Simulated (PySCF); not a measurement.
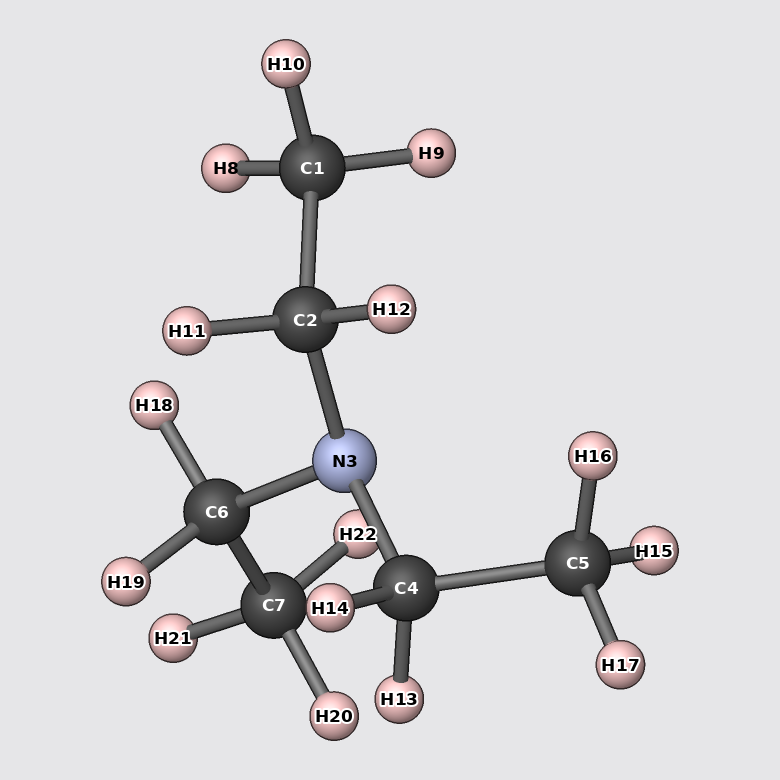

The questions are on isotropic NMR shieldings of the H atoms. The geometry was computed by an optimisation with PBE0-D3(BJ)/def2-SVP. No frequency run is at hand to confirm it as a minimum. Method: GIAO PBE0/pcSseg-1 NMR shielding, non-relativistic, gas phase (PySCF 2.14.0).

List the isotropic NMR shieldings of the H atoms.

```json
{"atom": "H8", "σ (ppm)": "30.03"}
{"atom": "H9", "σ (ppm)": "30.29"}
{"atom": "H10", "σ (ppm)": "30.37"}
{"atom": "H11", "σ (ppm)": "29.56"}
{"atom": "H12", "σ (ppm)": "28.91"}
{"atom": "H13", "σ (ppm)": "28.92"}
{"atom": "H14", "σ (ppm)": "29.56"}
{"atom": "H15", "σ (ppm)": "30.29"}
{"atom": "H16", "σ (ppm)": "30.03"}
{"atom": "H17", "σ (ppm)": "30.37"}
{"atom": "H18", "σ (ppm)": "28.91"}
{"atom": "H19", "σ (ppm)": "29.57"}
{"atom": "H20", "σ (ppm)": "30.03"}
{"atom": "H21", "σ (ppm)": "30.37"}
{"atom": "H22", "σ (ppm)": "30.29"}
```

Run time: the PBE0/pcSseg-1 NMR shielding run behind this (22 atoms in its input) took 28 s of wall time on one thread (processor not recorded).
